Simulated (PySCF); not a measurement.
Run report: C₂H₉ClSi₂, geometry relaxation

The run: geometry relaxation of C₂H₉ClSi₂. Method and program: PBE0-D3(BJ)/def2-SVP geometry optimisation, gas phase (PySCF 2.14.0).

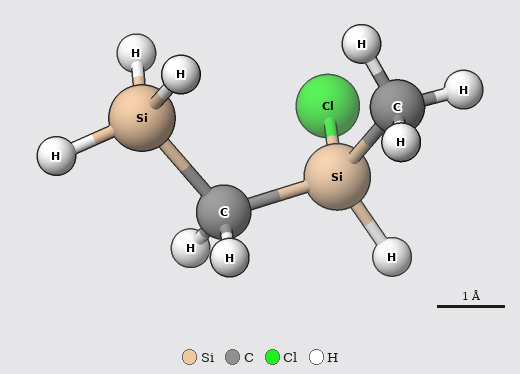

Fig. 1: The structure as given in the input (ball-and-stick view, seen at a tilt). Bond lengths as drawn: Cl–Si 2.00 Å, C–H 1.07 to 1.11 Å, C–Si 1.88 to 1.94 Å and H–Si 1.44 to 1.49 Å.

The input
```
{"job": {"xc": "PBE0", "basis": "def2-SVP", "d3": "d3bj", "grid": 2, "kind": "geom", "shake": 0.01}, "charge": 0, "multiplicity": 1}
Si    -0.881328    -0.753573    -0.610398
C     -1.854730     0.160653     0.763202
C      0.710581     0.151986    -1.033800
Si     1.957746     0.468329     0.423824
Cl    -0.493475    -2.623639    -0.005862
H     -1.741564    -0.848080    -1.817673
H     -2.788143    -0.324483     0.971610
H     -2.044860     1.200230     0.489053
H     -1.281245     0.183309     1.709903
H      1.255922    -0.429844    -1.771579
H      0.489744     1.108092    -1.483804
H      3.161262     1.064466    -0.093162
H      2.214959    -0.778419     1.097306
H      1.288654     1.406366     1.375789
```

The first line tells a small driver script what to run in PySCF; the rest is the geometry in Å.

Hardware: 1 CPU thread, shared host.

Run as:
```bash
OMP_NUM_THREADS=1 python <driver script> task.json out
```

Log
```
step   0  E = -1120.00556147  max force = 0.042465
step   1  E = -1120.01172876  max force = 0.009593
step   2  E = -1120.01332750  max force = 0.005788
step   3  E = -1120.01367548  max force = 0.001895
step   4  E = -1120.01371565  max force = 0.001301
step   5  E = -1120.01374060  max force = 0.000756
step   6  E = -1120.01375057  max force = 0.000839
step   7  E = -1120.01377250  max force = 0.001310
step   8  E = -1120.01379232  max force = 0.001389
step   9  E = -1120.01380947  max force = 0.000772
step  10  E = -1120.01381704  max force = 0.000360
optimisation converged
```

Trajectory as extended XYZ (Å, eV, eV/Å), 11 frames, from step=0 to step=10
```
14
Properties=species:S:1:pos:R:3:forces:R:3 step=0 energy=-30476.90368
Si   -0.8813   -0.7536   -0.6104   -0.6245   2.1837   0.1376
C    -1.8547    0.1606    0.7632    1.4459  -0.1671  -0.2335
C     0.7106    0.1520   -1.0338    0.5811  -0.5086   1.3795
Si    1.9578    0.4683    0.4238   -2.0689   0.2839  -0.7672
Cl   -0.4935   -2.6236   -0.0059    0.3915  -1.4676   0.4870
H    -1.7416   -0.8481   -1.8177   -0.0599  -0.0492  -0.1510
H    -2.7881   -0.3245    0.9716   -0.9132  -0.4671   0.1019
H    -2.0449    1.2002    0.4890   -0.0914   0.2857  -0.2070
H    -1.2812    0.1833    1.7099   -0.0069  -0.0676  -0.1856
H     1.2559   -0.4298   -1.7716    0.2351  -0.3453  -0.4883
H     0.4897    1.1081   -1.4838   -0.2923   0.7355  -0.3500
H     3.1613    1.0645   -0.0932    0.9561   0.4185  -0.3297
H     2.2150   -0.7784    1.0973    0.3257  -0.8828   0.5169
H     1.2887    1.4064    1.3758    0.1216   0.0479   0.0893
14
Properties=species:S:1:pos:R:3:forces:R:3 step=1 energy=-30477.07150
Si   -0.6734   -0.6649   -0.9714   -0.0655  -0.4889   0.4933
C    -2.0171   -0.0164    0.1553   -0.0239   0.1453   0.0060
C     0.9291    0.2747   -0.7367   -0.4096   0.0105  -0.4573
Si    1.6549    0.4097    0.9918    0.3775   0.1157  -0.1134
Cl   -0.2558   -2.6490   -0.3931   -0.0978   0.2842  -0.1429
H    -1.1563   -0.7286   -2.3805    0.1354   0.0663  -0.0470
H    -2.9286   -0.6352    0.1731    0.1154  -0.0257  -0.1174
H    -2.3024    1.0060   -0.1491    0.0023  -0.0428   0.0144
H    -1.6323    0.0397    1.1843   -0.0041   0.0027   0.0684
H     1.6753   -0.2050   -1.3971    0.0373   0.0495   0.1272
H     0.7786    1.2975   -1.1367    0.0687  -0.0511   0.0890
H     2.9993    1.0302    0.7910    0.0624   0.0509   0.1682
H     1.8484   -0.9079    1.6540   -0.0824  -0.1048  -0.0138
H     0.8646    1.2929    1.9015   -0.1157  -0.0117  -0.0747
14
Properties=species:S:1:pos:R:3:forces:R:3 step=2 energy=-30477.11500
Si   -0.6740   -0.6720   -0.9448    0.0220  -0.2976   0.2209
C    -2.0153   -0.0111    0.1727    0.0374   0.0974   0.0603
C     0.9279    0.2729   -0.7541   -0.0650   0.0356  -0.1459
Si    1.6721    0.4144    0.9702    0.1426   0.0553  -0.0398
Cl   -0.2715   -2.6560   -0.3915   -0.0645   0.1922  -0.0664
H    -1.1289   -0.7198   -2.3637    0.0315   0.0371  -0.0250
H    -2.9189   -0.6374    0.1592    0.0161  -0.0334  -0.0540
H    -2.2977    1.0103   -0.1329    0.0025  -0.0186  -0.0024
H    -1.6499    0.0382    1.2111   -0.0269  -0.0152  -0.0127
H     1.6784   -0.2043   -1.4079    0.0040  -0.0062   0.0061
H     0.7778    1.2951   -1.1487    0.0048  -0.0107   0.0226
H     3.0215    1.0513    0.8482   -0.0199  -0.0004   0.0529
H     1.8341   -0.9182    1.6196   -0.0358  -0.0262  -0.0132
H     0.8286    1.2805    1.8490   -0.0488  -0.0093  -0.0034
14
Properties=species:S:1:pos:R:3:forces:R:3 step=3 energy=-30477.12447
Si   -0.6686   -0.6777   -0.9249    0.0279  -0.0927   0.0172
C    -2.0085   -0.0066    0.1856    0.0157   0.0275   0.0219
C     0.9327    0.2726   -0.7676    0.0974   0.0355  -0.0075
Si    1.6792    0.4185    0.9570   -0.0261   0.0036   0.0107
Cl   -0.2845   -2.6575   -0.3832   -0.0184   0.0645  -0.0095
H    -1.1137   -0.7123   -2.3485   -0.0190   0.0078   0.0009
H    -2.9082   -0.6377    0.1452   -0.0111  -0.0059  -0.0123
H    -2.2862    1.0145   -0.1222    0.0001  -0.0007  -0.0037
H    -1.6625    0.0343    1.2300   -0.0163  -0.0156   0.0003
H     1.6817   -0.2041   -1.4234   -0.0220  -0.0126  -0.0154
H     0.7759    1.2936   -1.1600   -0.0246  -0.0020  -0.0109
H     3.0245    1.0678    0.8854   -0.0090   0.0004  -0.0023
H     1.8244   -0.9252    1.5906    0.0024   0.0029   0.0019
H     0.7983    1.2636    1.8225    0.0030  -0.0128   0.0087
14
Properties=species:S:1:pos:R:3:forces:R:3 step=4 energy=-30477.12556
Si   -0.6652   -0.6795   -0.9212    0.0092  -0.0182  -0.0078
C    -2.0059   -0.0052    0.1877    0.0112   0.0062   0.0070
C     0.9369    0.2728   -0.7713    0.0669   0.0190   0.0121
Si    1.6794    0.4190    0.9556   -0.0308  -0.0064   0.0035
Cl   -0.2877   -2.6569   -0.3790   -0.0015   0.0174   0.0022
H    -1.1149   -0.7108   -2.3438   -0.0145  -0.0006   0.0036
H    -2.9063   -0.6351    0.1377   -0.0079   0.0020  -0.0066
H    -2.2800    1.0168   -0.1200    0.0021   0.0024   0.0010
H    -1.6679    0.0304    1.2348   -0.0105  -0.0108   0.0008
H     1.6834   -0.2036   -1.4302   -0.0146  -0.0089  -0.0069
H     0.7735    1.2924   -1.1645   -0.0169  -0.0020  -0.0079
H     3.0206    1.0766    0.8933   -0.0020   0.0032  -0.0056
H     1.8287   -0.9264    1.5849    0.0071   0.0035  -0.0003
H     0.7896    1.2534    1.8224    0.0023  -0.0068   0.0050
14
Properties=species:S:1:pos:R:3:forces:R:3 step=5 energy=-30477.12624
Si   -0.6613   -0.6814   -0.9184   -0.0103   0.0389  -0.0147
C    -2.0026   -0.0037    0.1886    0.0018  -0.0086  -0.0046
C     0.9419    0.2727   -0.7739    0.0012  -0.0025   0.0068
Si    1.6783    0.4189    0.9550   -0.0073  -0.0051   0.0014
Cl   -0.2889   -2.6562   -0.3736    0.0108  -0.0216   0.0084
H    -1.1182   -0.7103   -2.3391   -0.0024  -0.0081   0.0021
H    -2.9059   -0.6288    0.1265   -0.0030   0.0068  -0.0037
H    -2.2698    1.0209   -0.1165    0.0050   0.0040   0.0060
H    -1.6749    0.0231    1.2390   -0.0023  -0.0054   0.0012
H     1.6855   -0.2029   -1.4362   -0.0016  -0.0031   0.0029
H     0.7691    1.2904   -1.1681    0.0010   0.0003  -0.0014
H     3.0126    1.0906    0.8988    0.0011   0.0050  -0.0013
H     1.8401   -0.9276    1.5786    0.0076   0.0008  -0.0033
H     0.7783    1.2381    1.8255   -0.0015  -0.0013   0.0001
14
Properties=species:S:1:pos:R:3:forces:R:3 step=6 energy=-30477.12651
Si   -0.6601   -0.6822   -0.9178   -0.0120   0.0432  -0.0090
C    -2.0018   -0.0032    0.1882   -0.0037  -0.0102  -0.0068
C     0.9433    0.2723   -0.7740   -0.0268  -0.0088   0.0011
Si    1.6780    0.4190    0.9553    0.0052  -0.0013  -0.0008
Cl   -0.2884   -2.6565   -0.3711    0.0108  -0.0247   0.0076
H    -1.1193   -0.7113   -2.3377    0.0030  -0.0093   0.0006
H    -2.9082   -0.6232    0.1183   -0.0009   0.0068  -0.0031
H    -2.2627    1.0242   -0.1130    0.0059   0.0036   0.0068
H    -1.6796    0.0163    1.2404    0.0015  -0.0041   0.0009
H     1.6862   -0.2024   -1.4376    0.0035  -0.0007   0.0049
H     0.7663    1.2893   -1.1684    0.0104   0.0023   0.0013
H     3.0070    1.1014    0.9002   -0.0001   0.0048   0.0012
H     1.8515   -0.9279    1.5748    0.0059  -0.0009  -0.0038
H     0.7721    1.2282    1.8287   -0.0028  -0.0006  -0.0009
14
Properties=species:S:1:pos:R:3:forces:R:3 step=7 energy=-30477.12711
Si   -0.6585   -0.6843   -0.9165   -0.0068   0.0280   0.0045
C    -2.0015   -0.0027    0.1861   -0.0146  -0.0073  -0.0085
C     0.9447    0.2714   -0.7730   -0.0674  -0.0135  -0.0100
Si    1.6783    0.4195    0.9560    0.0242   0.0055  -0.0037
Cl   -0.2864   -2.6578   -0.3645    0.0057  -0.0150   0.0031
H    -1.1197   -0.7160   -2.3356    0.0108  -0.0091  -0.0026
H    -2.9170   -0.6067    0.0949    0.0027   0.0044  -0.0011
H    -2.2432    1.0333   -0.1018    0.0064   0.0016   0.0068
H    -1.6933   -0.0049    1.2426    0.0079  -0.0027   0.0003
H     1.6872   -0.2006   -1.4387    0.0104   0.0027   0.0054
H     0.7598    1.2872   -1.1672    0.0261   0.0057   0.0051
H     2.9911    1.1332    0.9030   -0.0030   0.0040   0.0044
H     1.8863   -0.9280    1.5628    0.0015  -0.0034  -0.0029
H     0.7563    1.2002    1.8384   -0.0040  -0.0008  -0.0006
14
Properties=species:S:1:pos:R:3:forces:R:3 step=8 energy=-30477.12765
Si   -0.6581   -0.6864   -0.9153    0.0014   0.0022   0.0120
C    -2.0033   -0.0028    0.1831   -0.0183  -0.0006  -0.0076
C     0.9437    0.2713   -0.7712   -0.0714  -0.0086  -0.0134
Si    1.6795    0.4204    0.9566    0.0276   0.0070  -0.0049
Cl   -0.2838   -2.6589   -0.3570   -0.0008   0.0020  -0.0014
H    -1.1169   -0.7231   -2.3351    0.0122  -0.0064  -0.0038
H    -2.9278   -0.5891    0.0702    0.0041   0.0007   0.0011
H    -2.2240    1.0421   -0.0890    0.0044  -0.0006   0.0050
H    -1.7080   -0.0286    1.2429    0.0099  -0.0021  -0.0003
H     1.6871   -0.1976   -1.4380    0.0106   0.0035   0.0032
H     0.7547    1.2869   -1.1642    0.0295   0.0059   0.0059
H     2.9739    1.1675    0.9052   -0.0044   0.0028   0.0044
H     1.9250   -0.9275    1.5482   -0.0015  -0.0037  -0.0012
H     0.7421    1.1696    1.8498   -0.0033  -0.0021   0.0010
14
Properties=species:S:1:pos:R:3:forces:R:3 step=9 energy=-30477.12812
Si   -0.6586   -0.6880   -0.9144    0.0072  -0.0199   0.0110
C    -2.0070   -0.0036    0.1791   -0.0127   0.0058  -0.0048
C     0.9404    0.2727   -0.7689   -0.0397   0.0022  -0.0087
Si    1.6816    0.4211    0.9569    0.0162   0.0025  -0.0032
Cl   -0.2807   -2.6586   -0.3480   -0.0057   0.0160  -0.0039
H    -1.1110   -0.7324   -2.3359    0.0076  -0.0020  -0.0029
H    -2.9390   -0.5735    0.0474    0.0031  -0.0030   0.0028
H    -2.2085    1.0493   -0.0769    0.0005  -0.0021   0.0016
H    -1.7219   -0.0513    1.2409    0.0070  -0.0013  -0.0005
H     1.6859   -0.1928   -1.4360    0.0050   0.0017  -0.0004
H     0.7518    1.2893   -1.1595    0.0186   0.0033   0.0042
H     2.9568    1.2007    0.9072   -0.0036   0.0017   0.0018
H     1.9636   -0.9269    1.5315   -0.0021  -0.0018   0.0003
H     0.7310    1.1378    1.8630   -0.0014  -0.0031   0.0026
14
Properties=species:S:1:pos:R:3:forces:R:3 step=10 energy=-30477.12832
Si   -0.6592   -0.6884   -0.9141    0.0051  -0.0185   0.0046
C    -2.0101   -0.0041    0.1763   -0.0036   0.0061  -0.0025
C     0.9375    0.2751   -0.7676   -0.0056   0.0072  -0.0015
Si    1.6831    0.4208    0.9569    0.0033  -0.0025  -0.0006
Cl   -0.2786   -2.6566   -0.3418   -0.0052   0.0139  -0.0025
H    -1.1061   -0.7383   -2.3372    0.0024   0.0005  -0.0013
H    -2.9438   -0.5700    0.0397    0.0013  -0.0039   0.0028
H    -2.2063    1.0510   -0.0744   -0.0022  -0.0020  -0.0007
H    -1.7268   -0.0585    1.2383    0.0026  -0.0001  -0.0004
H     1.6844   -0.1883   -1.4348   -0.0005  -0.0004  -0.0022
H     0.7516    1.2931   -1.1559    0.0046   0.0010   0.0022
H     2.9498    1.2139    0.9081   -0.0018   0.0013  -0.0003
H     1.9803   -0.9281    1.5221   -0.0003   0.0001   0.0002
H     0.7285    1.1220    1.8708   -0.0001  -0.0028   0.0023
```

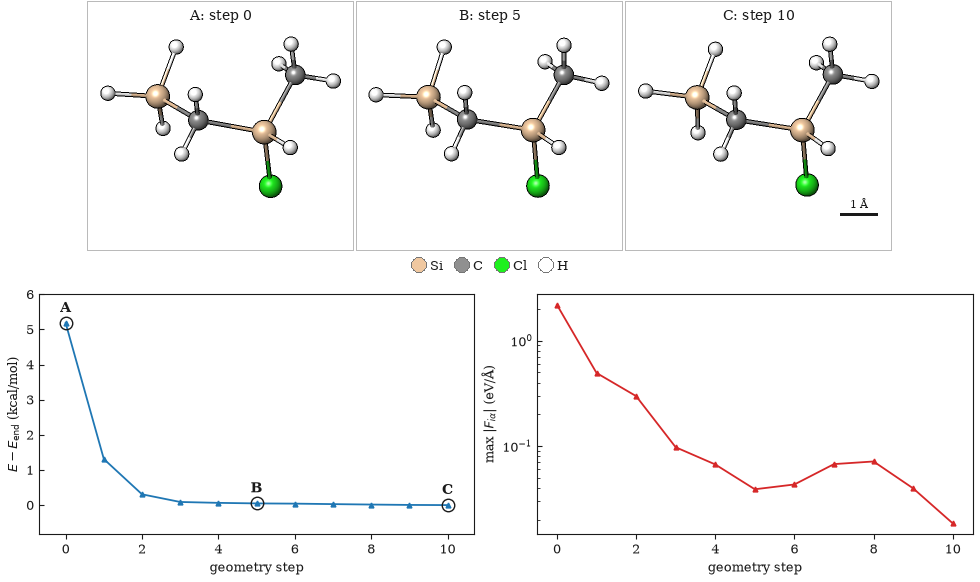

Fig. 2: Frames of the relaxation (ball-and-stick view, seen at a tilt) above the curves, on which the letters mark them (steps are counted from 0).

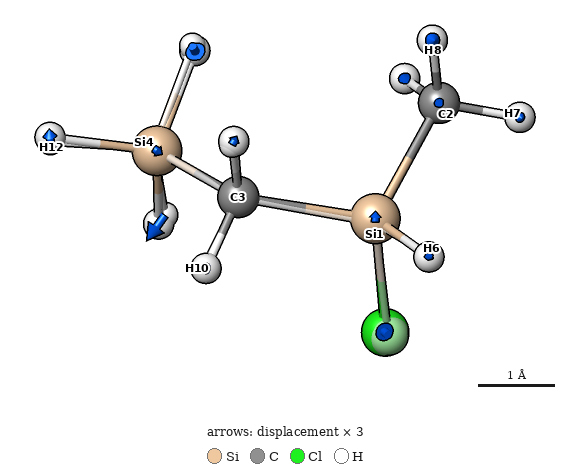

Fig. 3: Start (faint) and end (solid) with the displacements as blue arrows, magnified 3 times (ball-and-stick view, seen at a tilt). The two geometries are laid on each other by the best rigid fit. H13 moves most after the best rigid fit: 0.15 Å. Largest moves by element: H 0.15 Å, Cl 0.12 Å, Si 0.06 Å, C 0.04 Å. Distances before and after: Si1–Cl5 2.003 → 2.085 Å, C3–Si4 1.944 → 1.884 Å, Si4–H12 1.439 → 1.495 Å, Si4–H13 1.440 → 1.492 Å. Among the angles that change: H12–Si4–H13 112.2° → 108.9°, C3–Si4–H14 107.0° → 110.0°, C3–Si1–Cl5 110.7° → 108.0°. The energy falls by 5.18 kcal/mol in 10 geometry steps. Largest force component: 2.2 eV/Å at the start, 0.018 eV/Å at the end. (Atoms are counted from 1 in the order of the input.)

Summary

- outcome: converged
- total energy: −1120.013817 hartree
- dipole moment: 2.07 D
- point group: C1
- wall time: 1.8 min
- peak memory: 0.7 GiB

Hardware used: one thread of Arm Neoverse V1. The machine was shared with other jobs.
